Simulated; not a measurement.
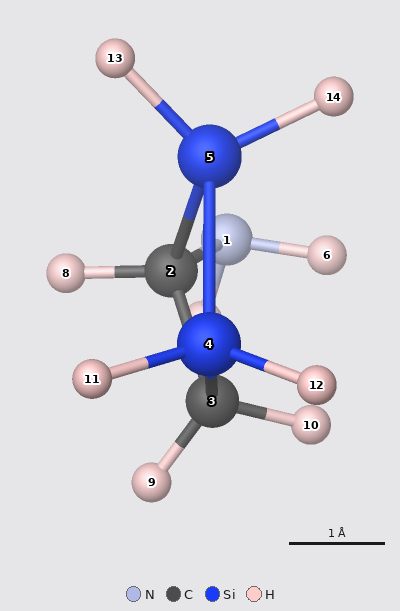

Fig. 1: The structure as given in the input (ball-and-stick view, seen at an oblique angle; atoms are numbered from 1 in the order of the input). Bond lengths as drawn: C–C 1.60 Å, C–H 1.11 Å, C–N 1.52 Å, C–Si 1.91 to 1.93 Å, H–N 1.07 Å, H–Si 1.46 Å and Si–Si 2.25 Å.

Run report: C2H9NSi2, molecular dynamics (part 1 of 4)

The run: molecular dynamics of C2H9NSi2. Method and program: RKS PBE/STO-3G.

It belongs to a series of runs on one base structure; here: dynamics from the start. Figures and captions count atoms from 1; the log counts them from 0 in places.

## Input file
```yaml
crystal:
  periodic: [false, false, false]
  atoms:
    - { symbol: "N", position_ang: [-0.499426, 2.001023, 0.720243] }
    - { symbol: C, position_ang: [-0.355412, 0.485798, 0.638099] }
    - { symbol: C, position_ang: [-0.89248, -0.260594, -0.675579] }
    - { symbol: Si, position_ang: [0.412072, -1.654283, -0.756006] }
    - { symbol: Si, position_ang: [1.43095, -0.238213, 0.658178] }
    - { symbol: H, position_ang: [-0.117414, 2.345528, -0.221702] }
    - { symbol: H, position_ang: [-1.550664, 2.167444, 0.573162] }
    - { symbol: H, position_ang: [-0.912031, 0.078841, 1.511305] }
    - { symbol: H, position_ang: [-1.958554, -0.54712, -0.608414] }
    - { symbol: H, position_ang: [-0.783841, 0.414354, -1.547756] }
    - { symbol: H, position_ang: [-0.066753, -2.910562, -0.192907] }
    - { symbol: H, position_ang: [0.947305, -1.915118, -2.087593] }
    - { symbol: H, position_ang: [1.927787, -0.659638, 1.963272] }
    - { symbol: H, position_ang: [2.405361, 0.663539, 0.0545] }
basis:
  gaussian: { orbitals: STO-3G }
hamiltonian:
  xc: pbe
md:
  timestep: 1.0
  n_steps: 305
  ensemble: nvt_langevin
  temperature: 300.0
  initial_velocities: maxwell_boltzmann
  seed: 988850
  friction: 0.02
scf:
  lower_state_search: "off"
```

Run on 1 thread of Arm Neoverse N1, 16 GiB of memory available, shared host.

Command:
```bash
dft run input.yaml --threads 1 --pin off --max-ram 2048MiB --backend cpu --events-out ev --progress --plain --runs-dir out
```

## Output
```
Engine: dft, aarch64-unknown-linux-gnu
Functional definition: PBE
  parameter kappa = 0.804
  parameter beta = 0.06672455060314922
  exchange = pbe_x(kappa = kappa, mu = beta*pi^2/3)
  correlation = pbe_c(beta = beta)
these checks for a lower state are left out or cut short: stability, starts, cluster_reference, orbital_swaps, neighbouring_geometries, increment
591 factors; integrals over basis functions are off by at most 1.4e-5 eV
mean field evaluation 1: about -19222.2808 eV, gradient 2.4e1 eV
mean field evaluation 2: about -19221.7997 eV, gradient 2.6e1 eV
mean field evaluation 4: about -19224.1223 eV, gradient 9.3e-1 eV
mean field evaluation 8: about -19224.0053 eV, gradient 1.2e-2 eV
mean field -19224.00532851 eV, -706.4691653240 hartree, gradient 4.8e-6 eV, S^2 0.000000; 0 other end points of the search recorded, 0 dependent functions left out
the calculation of the forces begins
reference -19224.00535393 eV, -706.4691662580 hartree; 28, 28 occupied and 14, 14 virtual orbitals, 591 factors
md step     0: t =     0.00 fs  T =   278.6 K  F+E_penalty+E_count = -19224.00532851 eV  E_kin = 0.504114 eV  (13 SCF iters)
these checks for a lower state are left out or cut short: stability, starts, cluster_reference, orbital_swaps, neighbouring_geometries, increment
591 factors; integrals over basis functions are off by at most 1.5e-5 eV
mean field evaluation 16: about -19224.0407 eV, gradient 1.4e0 eV
mean field -19223.92436555 eV, -706.4661899902 hartree, gradient 2.0e-6 eV, S^2 0.000000; 0 other end points of the search recorded, 0 dependent functions left out
the calculation of the forces begins
reference -19223.92439100 eV, -706.4661909253 hartree; 28, 28 occupied and 14, 14 virtual orbitals, 591 factors
md step     1: t =     1.00 fs  T =   241.0 K  F+E_penalty+E_count = -19223.92436555 eV  E_kin = 0.436207 eV  (18 SCF iters)
[... from here on the SCF iterations and repeated set-up lines of each step are left out, up to the last step ...]
md step     2: t =     2.00 fs  T =   173.2 K  F+E_penalty+E_count = -19223.78740243 eV  E_kin = 0.313398 eV  (18 SCF iters)
md step     3: t =     3.00 fs  T =   126.2 K  F+E_penalty+E_count = -19223.72028115 eV  E_kin = 0.228447 eV  (18 SCF iters)
md step     4: t =     4.00 fs  T =   181.3 K  F+E_penalty+E_count = -19223.74569285 eV  E_kin = 0.328119 eV  (19 SCF iters)
md step     5: t =     5.00 fs  T =   219.7 K  F+E_penalty+E_count = -19223.80915755 eV  E_kin = 0.397611 eV  (18 SCF iters)
md step     6: t =     6.00 fs  T =   205.8 K  F+E_penalty+E_count = -19223.80471626 eV  E_kin = 0.372441 eV  (18 SCF iters)
md step     7: t =     7.00 fs  T =   150.8 K  F+E_penalty+E_count = -19223.69908558 eV  E_kin = 0.272936 eV  (18 SCF iters)
md step     8: t =     8.00 fs  T =   127.7 K  F+E_penalty+E_count = -19223.62920018 eV  E_kin = 0.231002 eV  (19 SCF iters)
md step     9: t =     9.00 fs  T =   135.0 K  F+E_penalty+E_count = -19223.67079888 eV  E_kin = 0.244329 eV  (19 SCF iters)
md step    10: t =    10.00 fs  T =   181.7 K  F+E_penalty+E_count = -19223.72983288 eV  E_kin = 0.328901 eV  (18 SCF iters)
md step    11: t =    11.00 fs  T =   185.7 K  F+E_penalty+E_count = -19223.72201853 eV  E_kin = 0.336016 eV  (18 SCF iters)
md step    12: t =    12.00 fs  T =   169.5 K  F+E_penalty+E_count = -19223.67898483 eV  E_kin = 0.306756 eV  (19 SCF iters)
md step    13: t =    13.00 fs  T =   181.0 K  F+E_penalty+E_count = -19223.67529475 eV  E_kin = 0.327624 eV  (19 SCF iters)
md step    14: t =    14.00 fs  T =   182.7 K  F+E_penalty+E_count = -19223.72485341 eV  E_kin = 0.330628 eV  (19 SCF iters)
md step    15: t =    15.00 fs  T =   164.2 K  F+E_penalty+E_count = -19223.78069556 eV  E_kin = 0.297154 eV  (18 SCF iters)
md step    16: t =    16.00 fs  T =   186.5 K  F+E_penalty+E_count = -19223.79859909 eV  E_kin = 0.337572 eV  (18 SCF iters)
md step    17: t =    17.00 fs  T =   204.6 K  F+E_penalty+E_count = -19223.78503766 eV  E_kin = 0.370204 eV  (18 SCF iters)
md step    18: t =    18.00 fs  T =   193.6 K  F+E_penalty+E_count = -19223.78977915 eV  E_kin = 0.350283 eV  (18 SCF iters)
md step    19: t =    19.00 fs  T =   197.2 K  F+E_penalty+E_count = -19223.81141061 eV  E_kin = 0.356845 eV  (17 SCF iters)
md step    20: t =    20.00 fs  T =   206.2 K  F+E_penalty+E_count = -19223.82062048 eV  E_kin = 0.373081 eV  (19 SCF iters)
md step    21: t =    21.00 fs  T =   189.8 K  F+E_penalty+E_count = -19223.78826890 eV  E_kin = 0.343479 eV  (19 SCF iters)
md step    22: t =    22.00 fs  T =   204.5 K  F+E_penalty+E_count = -19223.74248835 eV  E_kin = 0.370017 eV  (19 SCF iters)
md step    23: t =    23.00 fs  T =   204.7 K  F+E_penalty+E_count = -19223.72306711 eV  E_kin = 0.370363 eV  (19 SCF iters)
md step    24: t =    24.00 fs  T =   216.2 K  F+E_penalty+E_count = -19223.73928965 eV  E_kin = 0.391293 eV  (19 SCF iters)
md step    25: t =    25.00 fs  T =   236.6 K  F+E_penalty+E_count = -19223.77231719 eV  E_kin = 0.428149 eV  (19 SCF iters)
md step    26: t =    26.00 fs  T =   261.8 K  F+E_penalty+E_count = -19223.77031932 eV  E_kin = 0.473763 eV  (18 SCF iters)
md step    27: t =    27.00 fs  T =   232.0 K  F+E_penalty+E_count = -19223.71188843 eV  E_kin = 0.419818 eV  (18 SCF iters)
md step    28: t =    28.00 fs  T =   229.9 K  F+E_penalty+E_count = -19223.68021799 eV  E_kin = 0.416107 eV  (18 SCF iters)
md step    29: t =    29.00 fs  T =   267.8 K  F+E_penalty+E_count = -19223.71445001 eV  E_kin = 0.484558 eV  (18 SCF iters)
md step    30: t =    30.00 fs  T =   254.1 K  F+E_penalty+E_count = -19223.74908293 eV  E_kin = 0.459779 eV  (18 SCF iters)
md step    31: t =    31.00 fs  T =   254.4 K  F+E_penalty+E_count = -19223.72586607 eV  E_kin = 0.460298 eV  (18 SCF iters)
md step    32: t =    32.00 fs  T =   244.3 K  F+E_penalty+E_count = -19223.65717036 eV  E_kin = 0.442163 eV  (19 SCF iters)
md step    33: t =    33.00 fs  T =   234.6 K  F+E_penalty+E_count = -19223.60812343 eV  E_kin = 0.424513 eV  (18 SCF iters)
md step    34: t =    34.00 fs  T =   225.1 K  F+E_penalty+E_count = -19223.63291307 eV  E_kin = 0.407346 eV  (18 SCF iters)
md step    35: t =    35.00 fs  T =   260.7 K  F+E_penalty+E_count = -19223.69804770 eV  E_kin = 0.471843 eV  (19 SCF iters)
md step    36: t =    36.00 fs  T =   232.8 K  F+E_penalty+E_count = -19223.71805220 eV  E_kin = 0.421370 eV  (19 SCF iters)
md step    37: t =    37.00 fs  T =   222.6 K  F+E_penalty+E_count = -19223.65932765 eV  E_kin = 0.402841 eV  (19 SCF iters)
md step    38: t =    38.00 fs  T =   217.4 K  F+E_penalty+E_count = -19223.60664391 eV  E_kin = 0.393349 eV  (19 SCF iters)
md step    39: t =    39.00 fs  T =   232.0 K  F+E_penalty+E_count = -19223.62095467 eV  E_kin = 0.419848 eV  (19 SCF iters)
md step    40: t =    40.00 fs  T =   281.6 K  F+E_penalty+E_count = -19223.65431905 eV  E_kin = 0.509508 eV  (19 SCF iters)
md step    41: t =    41.00 fs  T =   298.9 K  F+E_penalty+E_count = -19223.65493293 eV  E_kin = 0.540817 eV  (19 SCF iters)
md step    42: t =    42.00 fs  T =   273.0 K  F+E_penalty+E_count = -19223.63449644 eV  E_kin = 0.493960 eV  (19 SCF iters)
md step    43: t =    43.00 fs  T =   267.8 K  F+E_penalty+E_count = -19223.63383987 eV  E_kin = 0.484695 eV  (19 SCF iters)
md step    44: t =    44.00 fs  T =   267.9 K  F+E_penalty+E_count = -19223.64023949 eV  E_kin = 0.484868 eV  (18 SCF iters)
md step    45: t =    45.00 fs  T =   282.0 K  F+E_penalty+E_count = -19223.62326376 eV  E_kin = 0.510348 eV  (19 SCF iters)
md step    46: t =    46.00 fs  T =   281.2 K  F+E_penalty+E_count = -19223.57389749 eV  E_kin = 0.508916 eV  (18 SCF iters)
md step    47: t =    47.00 fs  T =   218.8 K  F+E_penalty+E_count = -19223.50932650 eV  E_kin = 0.395882 eV  (18 SCF iters)
md step    48: t =    48.00 fs  T =   221.2 K  F+E_penalty+E_count = -19223.49484757 eV  E_kin = 0.400258 eV  (18 SCF iters)
md step    49: t =    49.00 fs  T =   238.4 K  F+E_penalty+E_count = -19223.54964796 eV  E_kin = 0.431419 eV  (19 SCF iters)
md step    50: t =    50.00 fs  T =   265.0 K  F+E_penalty+E_count = -19223.58448199 eV  E_kin = 0.479569 eV  (19 SCF iters)
md step    51: t =    51.00 fs  T =   264.7 K  F+E_penalty+E_count = -19223.53551986 eV  E_kin = 0.479082 eV  (19 SCF iters)
md step    52: t =    52.00 fs  T =   208.8 K  F+E_penalty+E_count = -19223.45037090 eV  E_kin = 0.377935 eV  (19 SCF iters)
md step    53: t =    53.00 fs  T =   203.9 K  F+E_penalty+E_count = -19223.42215032 eV  E_kin = 0.368927 eV  (19 SCF iters)
md step    54: t =    54.00 fs  T =   246.4 K  F+E_penalty+E_count = -19223.48431268 eV  E_kin = 0.445978 eV  (19 SCF iters)
md step    55: t =    55.00 fs  T =   323.0 K  F+E_penalty+E_count = -19223.57515275 eV  E_kin = 0.584517 eV  (18 SCF iters)
md step    56: t =    56.00 fs  T =   337.3 K  F+E_penalty+E_count = -19223.60161328 eV  E_kin = 0.610373 eV  (18 SCF iters)
md step    57: t =    57.00 fs  T =   351.5 K  F+E_penalty+E_count = -19223.56680497 eV  E_kin = 0.636017 eV  (18 SCF iters)
md step    58: t =    58.00 fs  T =   344.4 K  F+E_penalty+E_count = -19223.55034514 eV  E_kin = 0.623181 eV  (18 SCF iters)
md step    59: t =    59.00 fs  T =   350.1 K  F+E_penalty+E_count = -19223.59446497 eV  E_kin = 0.633587 eV  (18 SCF iters)
md step    60: t =    60.00 fs  T =   358.5 K  F+E_penalty+E_count = -19223.60093885 eV  E_kin = 0.648811 eV  (18 SCF iters)
md step    61: t =    61.00 fs  T =   317.7 K  F+E_penalty+E_count = -19223.53468731 eV  E_kin = 0.574947 eV  (18 SCF iters)
md step    62: t =    62.00 fs  T =   315.4 K  F+E_penalty+E_count = -19223.47245556 eV  E_kin = 0.570765 eV  (19 SCF iters)
md step    63: t =    63.00 fs  T =   302.7 K  F+E_penalty+E_count = -19223.43776418 eV  E_kin = 0.547866 eV  (19 SCF iters)
md step    64: t =    64.00 fs  T =   283.4 K  F+E_penalty+E_count = -19223.42476137 eV  E_kin = 0.512885 eV  (18 SCF iters)
md step    65: t =    65.00 fs  T =   298.9 K  F+E_penalty+E_count = -19223.42869322 eV  E_kin = 0.540930 eV  (19 SCF iters)
md step    66: t =    66.00 fs  T =   305.3 K  F+E_penalty+E_count = -19223.42865944 eV  E_kin = 0.552415 eV  (18 SCF iters)
md step    67: t =    67.00 fs  T =   313.6 K  F+E_penalty+E_count = -19223.42530416 eV  E_kin = 0.567536 eV  (18 SCF iters)
md step    68: t =    68.00 fs  T =   325.4 K  F+E_penalty+E_count = -19223.43308876 eV  E_kin = 0.588879 eV  (18 SCF iters)
md step    69: t =    69.00 fs  T =   338.2 K  F+E_penalty+E_count = -19223.45562920 eV  E_kin = 0.612055 eV  (18 SCF iters)
md step    70: t =    70.00 fs  T =   397.3 K  F+E_penalty+E_count = -19223.45924190 eV  E_kin = 0.718898 eV  (18 SCF iters)
md step    71: t =    71.00 fs  T =   403.4 K  F+E_penalty+E_count = -19223.43003110 eV  E_kin = 0.730073 eV  (18 SCF iters)
md step    72: t =    72.00 fs  T =   430.3 K  F+E_penalty+E_count = -19223.40490927 eV  E_kin = 0.778670 eV  (18 SCF iters)
md step    73: t =    73.00 fs  T =   401.8 K  F+E_penalty+E_count = -19223.37565924 eV  E_kin = 0.727082 eV  (18 SCF iters)
md step    74: t =    74.00 fs  T =   391.9 K  F+E_penalty+E_count = -19223.33993050 eV  E_kin = 0.709280 eV  (18 SCF iters)
md step    75: t =    75.00 fs  T =   319.5 K  F+E_penalty+E_count = -19223.30929940 eV  E_kin = 0.578257 eV  (19 SCF iters)
md step    76: t =    76.00 fs  T =   322.2 K  F+E_penalty+E_count = -19223.32249205 eV  E_kin = 0.583083 eV  (19 SCF iters)
md step    77: t =    77.00 fs  T =   366.6 K  F+E_penalty+E_count = -19223.36355571 eV  E_kin = 0.663369 eV  (18 SCF iters)
md step    78: t =    78.00 fs  T =   335.5 K  F+E_penalty+E_count = -19223.35577774 eV  E_kin = 0.607047 eV  (18 SCF iters)
md step    79: t =    79.00 fs  T =   325.9 K  F+E_penalty+E_count = -19223.33676707 eV  E_kin = 0.589715 eV  (18 SCF iters)
md step    80: t =    80.00 fs  T =   333.7 K  F+E_penalty+E_count = -19223.33201245 eV  E_kin = 0.603945 eV  (18 SCF iters)
md step    81: t =    81.00 fs  T =   333.5 K  F+E_penalty+E_count = -19223.31891761 eV  E_kin = 0.603453 eV  (18 SCF iters)
md step    82: t =    82.00 fs  T =   355.0 K  F+E_penalty+E_count = -19223.30246268 eV  E_kin = 0.642463 eV  (18 SCF iters)
md step    83: t =    83.00 fs  T =   354.6 K  F+E_penalty+E_count = -19223.29592989 eV  E_kin = 0.641639 eV  (18 SCF iters)
md step    84: t =    84.00 fs  T =   382.1 K  F+E_penalty+E_count = -19223.29613635 eV  E_kin = 0.691510 eV  (18 SCF iters)
md step    85: t =    85.00 fs  T =   383.5 K  F+E_penalty+E_count = -19223.29850551 eV  E_kin = 0.693937 eV  (18 SCF iters)
md step    86: t =    86.00 fs  T =   359.0 K  F+E_penalty+E_count = -19223.33092095 eV  E_kin = 0.649637 eV  (18 SCF iters)
md step    87: t =    87.00 fs  T =   343.9 K  F+E_penalty+E_count = -19223.36986983 eV  E_kin = 0.622390 eV  (18 SCF iters)
md step    88: t =    88.00 fs  T =   307.4 K  F+E_penalty+E_count = -19223.32438178 eV  E_kin = 0.556335 eV  (18 SCF iters)
md step    89: t =    89.00 fs  T =   236.5 K  F+E_penalty+E_count = -19223.22262510 eV  E_kin = 0.427945 eV  (18 SCF iters)
md step    90: t =    90.00 fs  T =   226.8 K  F+E_penalty+E_count = -19223.18421962 eV  E_kin = 0.410413 eV  (18 SCF iters)
md step    91: t =    91.00 fs  T =   223.0 K  F+E_penalty+E_count = -19223.21352360 eV  E_kin = 0.403526 eV  (18 SCF iters)
md step    92: t =    92.00 fs  T =   247.1 K  F+E_penalty+E_count = -19223.25131950 eV  E_kin = 0.447237 eV  (19 SCF iters)
md step    93: t =    93.00 fs  T =   256.7 K  F+E_penalty+E_count = -19223.24302453 eV  E_kin = 0.464603 eV  (19 SCF iters)
md step    94: t =    94.00 fs  T =   257.7 K  F+E_penalty+E_count = -19223.20025269 eV  E_kin = 0.466323 eV  (19 SCF iters)
md step    95: t =    95.00 fs  T =   262.4 K  F+E_penalty+E_count = -19223.19314484 eV  E_kin = 0.474898 eV  (19 SCF iters)
md step    96: t =    96.00 fs  T =   293.7 K  F+E_penalty+E_count = -19223.26477299 eV  E_kin = 0.531461 eV  (18 SCF iters)
md step    97: t =    97.00 fs  T =   352.8 K  F+E_penalty+E_count = -19223.32484107 eV  E_kin = 0.638512 eV  (18 SCF iters)
md step    98: t =    98.00 fs  T =   350.7 K  F+E_penalty+E_count = -19223.28397531 eV  E_kin = 0.634609 eV  (18 SCF iters)
md step    99: t =    99.00 fs  T =   330.6 K  F+E_penalty+E_count = -19223.23894747 eV  E_kin = 0.598240 eV  (18 SCF iters)
md step   100: t =   100.00 fs  T =   340.8 K  F+E_penalty+E_count = -19223.26808606 eV  E_kin = 0.616713 eV  (18 SCF iters)
md step   101: t =   101.00 fs  T =   339.2 K  F+E_penalty+E_count = -19223.30296072 eV  E_kin = 0.613855 eV  (18 SCF iters)
md step   102: t =   102.00 fs  T =   330.1 K  F+E_penalty+E_count = -19223.28935282 eV  E_kin = 0.597344 eV  (18 SCF iters)
md step   103: t =   103.00 fs  T =   271.1 K  F+E_penalty+E_count = -19223.26487309 eV  E_kin = 0.490657 eV  (18 SCF iters)
md step   104: t =   104.00 fs  T =   292.4 K  F+E_penalty+E_count = -19223.27654211 eV  E_kin = 0.529098 eV  (18 SCF iters)
md step   105: t =   105.00 fs  T =   316.7 K  F+E_penalty+E_count = -19223.34302488 eV  E_kin = 0.573063 eV  (18 SCF iters)
md step   106: t =   106.00 fs  T =   335.7 K  F+E_penalty+E_count = -19223.42284600 eV  E_kin = 0.607472 eV  (18 SCF iters)
md step   107: t =   107.00 fs  T =   339.3 K  F+E_penalty+E_count = -19223.44214568 eV  E_kin = 0.614035 eV  (18 SCF iters)
md step   108: t =   108.00 fs  T =   301.0 K  F+E_penalty+E_count = -19223.40060796 eV  E_kin = 0.544622 eV  (18 SCF iters)
md step   109: t =   109.00 fs  T =   301.4 K  F+E_penalty+E_count = -19223.38981942 eV  E_kin = 0.545419 eV  (18 SCF iters)
md step   110: t =   110.00 fs  T =   325.0 K  F+E_penalty+E_count = -19223.44231228 eV  E_kin = 0.588074 eV  (18 SCF iters)
md step   111: t =   111.00 fs  T =   345.8 K  F+E_penalty+E_count = -19223.49846351 eV  E_kin = 0.625779 eV  (18 SCF iters)
md step   112: t =   112.00 fs  T =   366.3 K  F+E_penalty+E_count = -19223.50587495 eV  E_kin = 0.662872 eV  (18 SCF iters)
md step   113: t =   113.00 fs  T =   336.2 K  F+E_penalty+E_count = -19223.44009163 eV  E_kin = 0.608471 eV  (18 SCF iters)
md step   114: t =   114.00 fs  T =   297.5 K  F+E_penalty+E_count = -19223.34607596 eV  E_kin = 0.538313 eV  (18 SCF iters)
md step   115: t =   115.00 fs  T =   311.4 K  F+E_penalty+E_count = -19223.28870954 eV  E_kin = 0.563443 eV  (19 SCF iters)
md step   116: t =   116.00 fs  T =   275.8 K  F+E_penalty+E_count = -19223.27571312 eV  E_kin = 0.499049 eV  (18 SCF iters)
md step   117: t =   117.00 fs  T =   283.3 K  F+E_penalty+E_count = -19223.25733912 eV  E_kin = 0.512590 eV  (18 SCF iters)
md step   118: t =   118.00 fs  T =   278.9 K  F+E_penalty+E_count = -19223.22386122 eV  E_kin = 0.504773 eV  (18 SCF iters)
md step   119: t =   119.00 fs  T =   292.3 K  F+E_penalty+E_count = -19223.26847777 eV  E_kin = 0.529048 eV  (19 SCF iters)
md step   120: t =   120.00 fs  T =   384.9 K  F+E_penalty+E_count = -19223.38974287 eV  E_kin = 0.696487 eV  (19 SCF iters)
md step   121: t =   121.00 fs  T =   410.5 K  F+E_penalty+E_count = -19223.46148112 eV  E_kin = 0.742872 eV  (18 SCF iters)
md step   122: t =   122.00 fs  T =   401.3 K  F+E_penalty+E_count = -19223.47575351 eV  E_kin = 0.726179 eV  (18 SCF iters)
md step   123: t =   123.00 fs  T =   441.3 K  F+E_penalty+E_count = -19223.50996065 eV  E_kin = 0.798616 eV  (18 SCF iters)
md step   124: t =   124.00 fs  T =   465.7 K  F+E_penalty+E_count = -19223.59749413 eV  E_kin = 0.842742 eV  (18 SCF iters)
md step   125: t =   125.00 fs  T =   499.7 K  F+E_penalty+E_count = -19223.69238297 eV  E_kin = 0.904284 eV  (18 SCF iters)
md step   126: t =   126.00 fs  T =   481.8 K  F+E_penalty+E_count = -19223.69337831 eV  E_kin = 0.871873 eV  (18 SCF iters)
md step   127: t =   127.00 fs  T =   395.2 K  F+E_penalty+E_count = -19223.58906754 eV  E_kin = 0.715145 eV  (18 SCF iters)
md step   128: t =   128.00 fs  T =   330.2 K  F+E_penalty+E_count = -19223.49276357 eV  E_kin = 0.597543 eV  (18 SCF iters)
md step   129: t =   129.00 fs  T =   345.2 K  F+E_penalty+E_count = -19223.47807945 eV  E_kin = 0.624664 eV  (18 SCF iters)
md step   130: t =   130.00 fs  T =   349.7 K  F+E_penalty+E_count = -19223.48989475 eV  E_kin = 0.632856 eV  (18 SCF iters)
md step   131: t =   131.00 fs  T =   324.1 K  F+E_penalty+E_count = -19223.47246751 eV  E_kin = 0.586447 eV  (18 SCF iters)
md step   132: t =   132.00 fs  T =   310.7 K  F+E_penalty+E_count = -19223.44566467 eV  E_kin = 0.562211 eV  (19 SCF iters)
md step   133: t =   133.00 fs  T =   323.7 K  F+E_penalty+E_count = -19223.42847127 eV  E_kin = 0.585864 eV  (19 SCF iters)
md step   134: t =   134.00 fs  T =   315.4 K  F+E_penalty+E_count = -19223.41137970 eV  E_kin = 0.570791 eV  (19 SCF iters)
md step   135: t =   135.00 fs  T =   317.3 K  F+E_penalty+E_count = -19223.40565591 eV  E_kin = 0.574274 eV  (18 SCF iters)
md step   136: t =   136.00 fs  T =   327.5 K  F+E_penalty+E_count = -19223.41587823 eV  E_kin = 0.592608 eV  (18 SCF iters)
md step   137: t =   137.00 fs  T =   354.3 K  F+E_penalty+E_count = -19223.43055881 eV  E_kin = 0.641147 eV  (18 SCF iters)
md step   138: t =   138.00 fs  T =   395.3 K  F+E_penalty+E_count = -19223.47006893 eV  E_kin = 0.715274 eV  (18 SCF iters)
md step   139: t =   139.00 fs  T =   401.1 K  F+E_penalty+E_count = -19223.47060034 eV  E_kin = 0.725919 eV  (18 SCF iters)
```

The PBE/STO-3G dynamics run behind this (14 atoms in its input) needed 18 min of wall time on one thread of Arm Neoverse N1. The machine was shared with other jobs. The program was a development build.
